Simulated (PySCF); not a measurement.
**isohexylamine (C₆H₁₅N): runs on many settings**

Which settings matter for isohexylamine (C₆H₁₅N) (`CC(C)CCCN`)?

Programs: PySCF 2.14.0, with density-fitted response routines of our own. Each step states its level of theory. These are calculated values for one molecule, in the gas phase or a continuum, unless marked as measured. Atoms are numbered from 0 throughout.

1 further run of the same task is left out (for a known fault of the program). Runs told in other sessions of the task aren't counted.

### 1 The starting structure

22 atoms, charge 0, multiplicity 1; geometry from: GFN2-xTB.

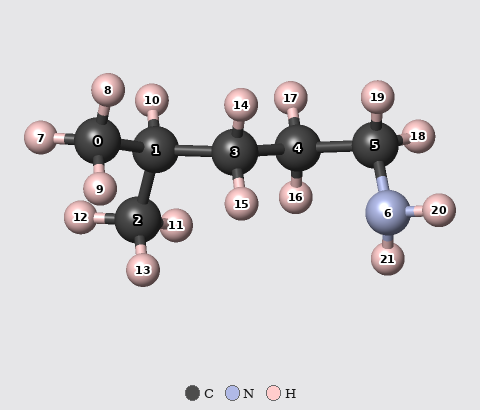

As it starts; carbon dark grey, nitrogen light blue, hydrogen pink, atoms numbered.

### 2 Shielding tensors: PBE0/pcSseg-1

The job: settings as JSON, then the geometry in Å.

```
{"job": {"kind": "nmr", "xc": "PBE0", "basis": "pcSseg-1"}, "charge": 0, "multiplicity": 1}
C     -2.175801     1.081343    -1.092087
C     -1.427758    -0.046158    -0.382327
C     -1.933719    -0.176686     1.052363
C      0.079373     0.222092    -0.436847
C      0.934658    -0.948894     0.040053
C      2.425462    -0.661922    -0.132926
N      2.814303     0.497994     0.654268
H     -3.247831     0.896846    -1.084159
H     -1.850950     1.168550    -2.126475
H     -1.986962     2.029520    -0.593149
H     -1.632117    -0.985219    -0.910460
H     -1.468456    -1.017999     1.558836
H     -3.010599    -0.332548     1.060400
H     -1.715034     0.729642     1.613083
H      0.354735     0.447779    -1.469587
H      0.318572     1.099432     0.165019
H      0.739500    -1.150533     1.094918
H      0.681572    -1.847977    -0.526745
H      2.996111    -1.571221     0.128655
H      2.633686    -0.428698    -1.181159
H      3.799872     0.698521     0.525773
H      2.660974     0.315521     1.640919
```

With the program's defaults for keys left out, this is: GIAO PBE0/pcSseg-1 NMR shielding, non-relativistic, gas phase.

Command:

```bash
OMP_NUM_THREADS=1 python probes_run.py task.json out
```

One launch serves the whole session: the jobs run in the order shown.

The log of the run:

```text
coarse grid: 16880 points
cycle   1  E = -291.9149474866  dE =  4.939e-01  |g| = 5.176e-01  |ddm| = 3.854e+00
cycle   2  E = -291.8943791041  dE =  2.057e-02  |g| = 6.094e-01  |ddm| = 1.021e+00
cycle   3  E = -291.9853039890  dE = -9.092e-02  |g| = 4.212e-02  |ddm| = 5.636e-01
cycle   4  E = -291.9855738670  dE = -2.699e-04  |g| = 2.176e-02  |ddm| = 4.821e-02
cycle   5  E = -291.9856735132  dE = -9.965e-05  |g| = 4.418e-03  |ddm| = 1.847e-02
cycle   6  E = -291.9856774810  dE = -3.968e-06  |g| = 9.011e-04  |ddm| = 4.021e-03
final grid: 158824 points
cycle   7  E = -292.0265301313  dE = -5.948e-05  |g| = 1.073e-02  |ddm| = 3.528e-02
cycle   8  E = -292.0265196083  dE =  1.052e-05  |g| = 1.259e-02  |ddm| = 2.023e-02
cycle   9  E = -292.0265597855  dE = -4.018e-05  |g| = 5.832e-04  |ddm| = 1.114e-02
cycle  10  E = -292.0265598494  dE = -6.385e-08  |g| = 2.465e-04  |ddm| = 7.184e-04
cycle  11  E = -292.0265598621  dE = -1.273e-08  |g| = 4.891e-05  |ddm| = 1.969e-04
cycle  12  E = -292.0265598626  dE = -4.867e-10  |g| = 1.219e-05  |ddm| = 5.523e-05
converged SCF energy = -292.0265598626

GIAO shielding tensors (ppm)
atom      isotropic    diamagn.    paramagn.     s11        s22        s33       span
  0 C      159.691     246.740     -87.050    139.016    152.428    187.629     48.613
  1 C      153.711     245.931     -92.220    144.845    154.533    161.754     16.909
  2 C      164.017     248.370     -84.353    148.312    157.373    186.367     38.056
  3 C      145.783     250.211    -104.428    122.756    145.489    169.103     46.347
  4 C      151.852     247.588     -95.736    135.085    154.286    166.185     31.100
  5 C      138.705     243.838    -105.133    124.364    139.121    152.629     28.265
  6 N      228.600     313.319     -84.719    185.838    242.849    257.113     71.275
  7 H       30.616      29.255       1.361     26.170     28.079     37.600     11.429
  8 H       30.603      30.147       0.456     26.150     28.448     37.211     11.061
  9 H       30.906      30.315       0.591     27.679     29.098     35.941      8.262
 10 H       30.389      33.176      -2.786     27.125     28.940     35.104      7.979
 11 H       30.360      31.739      -1.379     25.050     29.969     36.061     11.011
 12 H       30.732      30.212       0.521     26.376     28.251     37.570     11.194
 13 H       31.310      31.448      -0.138     28.223     29.150     36.556      8.333
 14 H       30.612      34.431      -3.820     25.095     32.013     34.727      9.632
 15 H       29.703      33.588      -3.885     24.662     31.060     33.386      8.724
 16 H       30.260      33.343      -3.082     25.398     31.579     33.804      8.405
 17 H       30.467      32.486      -2.020     25.644     30.216     35.540      9.896
 18 H       28.209      28.662      -0.453     22.276     27.637     34.715     12.439
 19 H       29.083      30.186      -1.103     25.191     28.196     33.860      8.669
 20 H       30.972      28.419       2.553     23.373     27.806     41.737     18.365
 21 H       31.883      31.130       0.753     25.122     30.585     39.941     14.818
```

Wall time 39 s (1 thread of Arm Neoverse V1, shared host); peak memory 0.85 GiB.

The references, computed at this level on geometries of the same kind, shield at (ppm): ¹H TMS 31.72, ¹³C TMS 186.9, ¹⁵N NH3 267.7. Their shielding less the atom's gives the shift. The references are single molecules in the gas phase, so shifts against H2O, NH3, PH3, H3PO4 or CFCl3 are not on the usual liquid scales and can be off by tens of ppm. Atoms listed in one row are averaged.

| atoms | environment | σ (ppm) | δ (ppm) | δ scaled to CDCl3 |
| --- | --- | --- | --- | --- |
| C5 | sp3 CH2 bonded to N | 138.7 | 48.2 | 45.1 |
| C3 | sp3 CH2 | 145.8 | 41.1 | 38.2 |
| C4 | sp3 CH2 | 151.9 | 35.1 | 32.3 |
| C1 | sp3 CH | 153.7 | 33.2 | 30.5 |
| C0, C2 | methyl carbon | 161.9 | 25.1 | 22.6 |
| H18, H19 | hydrogen on an sp3 CH2 bonded to N | 28.65 | 3.07 | 3.00 |
| H14, H15 | hydrogen on an sp3 CH2 | 30.16 | 1.56 | 1.58 |
| H16, H17 | hydrogen on an sp3 CH2 | 30.36 | 1.35 | 1.38 |
| H10 | hydrogen on an sp3 CH | 30.39 | 1.33 | 1.36 |
| H7, H8, H9, H11, H12, H13 | hydrogen on a methyl carbon | 30.75 | 0.96 | 1.01 |
| H20, H21 | hydrogen on an amine nitrogen | 31.43 | 0.29 | – |
| N6 | amine nitrogen | 228.6 | 39.1 | – |

The scaled column applies a straight-line fit of computed shieldings to shifts measured in CDCl3 (root-mean-square error 0.16 ppm for H, 1.9 ppm for C).

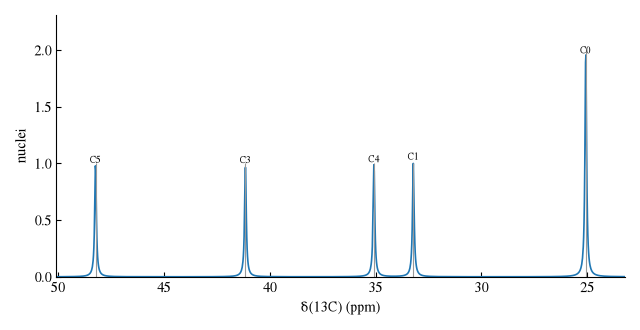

¹³C lines at the computed shifts, without couplings. Lines are broadened to a width of 0.09 ppm (Lorentzian).

The run also stored atomic charges by several schemes (e):

| atoms | Mulliken | IAO | Hirshfeld | ESP fit |
| --- | --- | --- | --- | --- |
| C0, C2 | -0.21 | -0.42 | -0.12 | -0.55 |
| C1 | -0.38 | -0.09 | -0.02 | 0.42 |
| C3 | -0.17 | -0.25 | -0.07 | 0.03 |
| C4 | -0.25 | -0.25 | -0.07 | -0.20 |
| C5 | -0.06 | -0.14 | -0.03 | 0.26 |
| N6 | -0.45 | -0.58 | -0.23 | -0.94 |

Hirshfeld charges:

C0 -0.12; C1 -0.02; C2 -0.12; C3 -0.07; C4 -0.07; C5 -0.03; N6 -0.23; H7 0.04; H8 0.04; H9 0.04; H10 0.03; H11 0.04; H12 0.04; H13 0.04; H14 0.03; H15 0.03; H16 0.03; H17 0.04; H18 0.02; H19 0.04; H20 0.11; H21 0.11

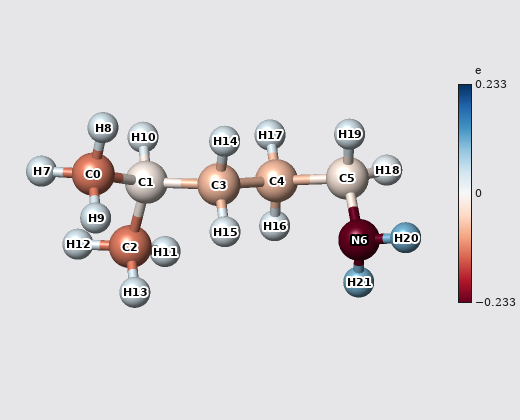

Hirshfeld charges, as colours on the atoms.

Mayer bond orders: C0–C1 1.05, C1–C2 1.02, C1–C3 1.00, C3–C4 1.02, C4–C5 1.06, C5–N6 1.02.

Orbitals, density, ELF and potential are computed afterwards from the orbital file.

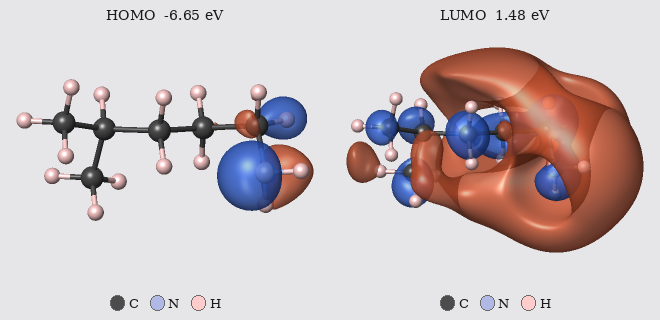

PBE0/pcSseg-1 orbitals near the gap, drawn at the value that encloses 70 % of each; the two colours are the two signs.

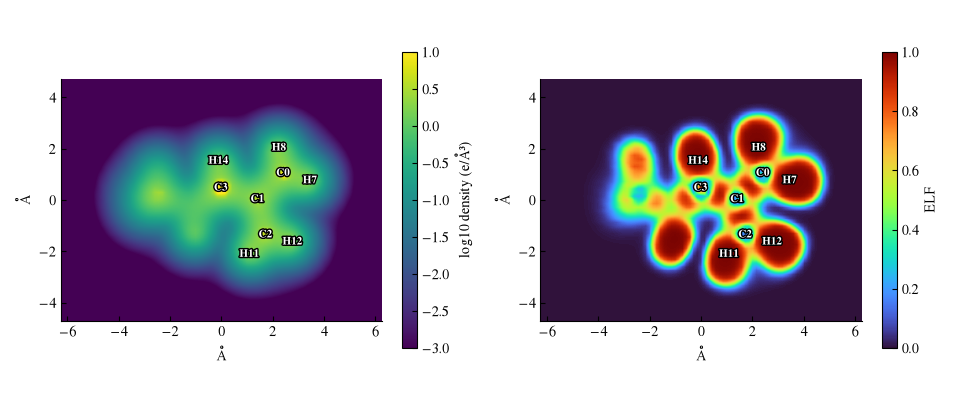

Density (left) and ELF (right) in a plane through or near 9 of the atoms.

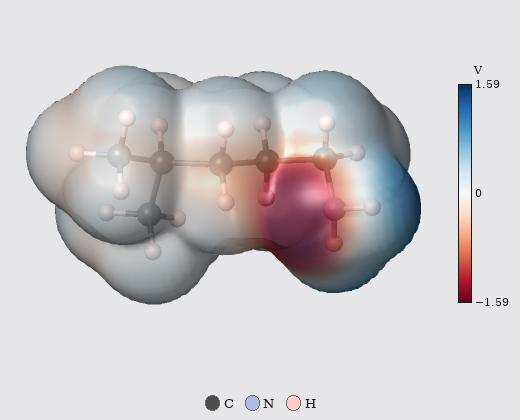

The potential that a unit positive charge feels on the 0.002 e/bohr³ surface, from -1.59 V near N6 to 1.19 V near H20.

### 3 Excited states and response: PBE0/def2-SVPD

The job, as its differences from that of step 2:

```diff
@@ -1,2 +1,2 @@
-{"job": {"kind": "nmr", "xc": "PBE0", "basis": "pcSseg-1"}, "charge": 0, "multiplicity": 1}
+{"job": {"kind": "uv", "xc": "PBE0", "basis": "def2-SVPD", "nstates": 6, "ntriplets": 2}, "charge": 0, "multiplicity": 1}
 C     -2.175801     1.081343    -1.092087
```

Level: TDDFT PBE0/def2-SVPD, vertical, gas phase, core orbitals frozen in the response.

The log of the run:

```text
coarse grid: 16880 points
cycle   1  E = -291.7698515145  dE =  4.228e-01  |g| = 4.946e-01  |ddm| = 6.932e+00
cycle   2  E = -291.7447179137  dE =  2.513e-02  |g| = 6.040e-01  |ddm| = 2.437e+00
cycle   3  E = -291.8365974281  dE = -9.188e-02  |g| = 4.838e-02  |ddm| = 1.304e+00
cycle   4  E = -291.8369848914  dE = -3.875e-04  |g| = 2.532e-02  |ddm| = 1.353e-01
cycle   5  E = -291.8371270351  dE = -1.421e-04  |g| = 4.425e-03  |ddm| = 5.535e-02
cycle   6  E = -291.8371312364  dE = -4.201e-06  |g| = 1.242e-03  |ddm| = 1.704e-02
final grid: 158824 points
cycle   7  E = -291.8770214011  dE = -8.089e-05  |g| = 1.033e-02  |ddm| = 2.584e-01
cycle   8  E = -291.8770106834  dE =  1.072e-05  |g| = 1.220e-02  |ddm| = 4.820e-02
cycle   9  E = -291.8770495241  dE = -3.884e-05  |g| = 7.122e-04  |ddm| = 2.154e-02
cycle  10  E = -291.8770496267  dE = -1.026e-07  |g| = 2.900e-04  |ddm| = 2.348e-03
cycle  11  E = -291.8770496448  dE = -1.809e-08  |g| = 6.534e-05  |ddm| = 7.623e-04
cycle  12  E = -291.8770496457  dE = -9.227e-10  |g| = 1.806e-05  |ddm| = 2.260e-04
converged SCF energy = -291.8770496457

Static polarisability (au): isotropic 83.812, principal 76.578 79.486 95.373

Singlet excitations
state   eV       nm        f      main configurations
  1   6.1987    200.0   0.00754   H->L 0.80, H->L+1 0.15
  2   7.0295    176.4   0.00272   H->L+1 0.64, H->L 0.14
  3   7.1070    174.5   0.01948   H->L+2 0.70, H->L+3 0.13
  4   7.2496    171.0   0.02000   H->L+3 0.67, H->L+1 0.15, H->L+2 0.09
  5   7.8707    157.5   0.00045   H->L+4 0.54, H->L+5 0.22
  6   7.9610    155.7   0.02744   H->L+5 0.59, H->L+4 0.26

Triplet excitations (Tamm-Dancoff, eV): 5.9117 6.9428
```

It took 61 s on 1 thread of Arm Neoverse V1, shared host; peak memory 1.1 GiB.

The orbitals next to the gap, with their largest atomic shares:

| orbital | eV | atoms |
| --- | --- | --- |
| HOMO−3 | -8.93 | C1 23 %, C3 14 %, H10 13 % |
| HOMO−2 | -8.80 | C3 16 %, C1 15 %, C2 15 % |
| HOMO−1 | -8.65 | C1 21 %, C3 21 %, C0 12 % |
| HOMO | -6.78 | N6 60 %, C5 13 %, H18 7 % |
| LUMO | 0.78 | C5 14 %, C4 10 %, H21 8 % |
| LUMO+1 | 1.12 | C0 14 %, C2 10 %, C5 7 % |
| LUMO+2 | 1.45 | H19 10 %, H14 9 %, H21 9 % |

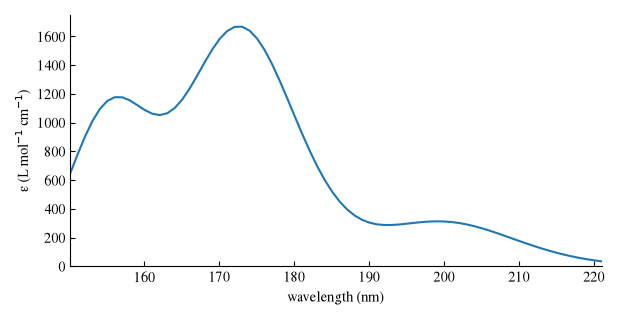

Absorption spectrum: each of the 6 states is a Gaussian band of 0.4 eV half-width at 1/e. Beyond the last state computed it falls off for lack of states.

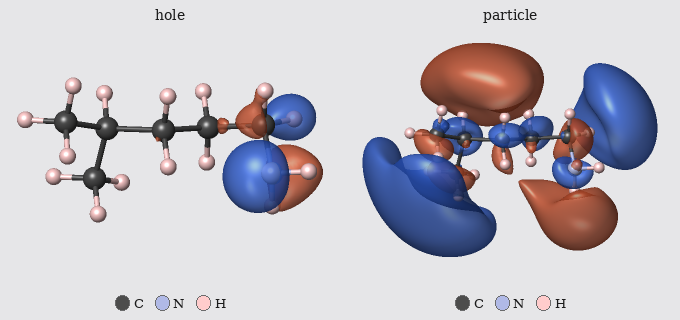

Leading natural transition orbitals of singlet state 6: the electron leaves the hole (left) for the particle orbital (right).

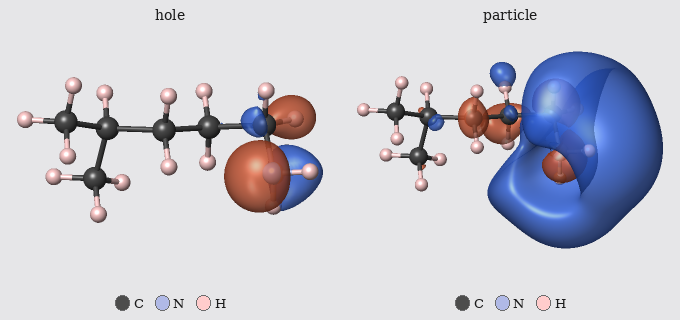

Leading natural transition orbitals of singlet state 1: the electron leaves the hole (left) for the particle orbital (right).

Ground-state properties from the same run:

| property | computed |
| --- | --- |
| dipole moment (D) | 1.30 |
| polarisability (Å³) | 12.42 |
| HOMO–LUMO gap (eV) | 7.55 |
| −ε(HOMO) (eV) | 6.78 |

(Part 1 of 3 ends here.)
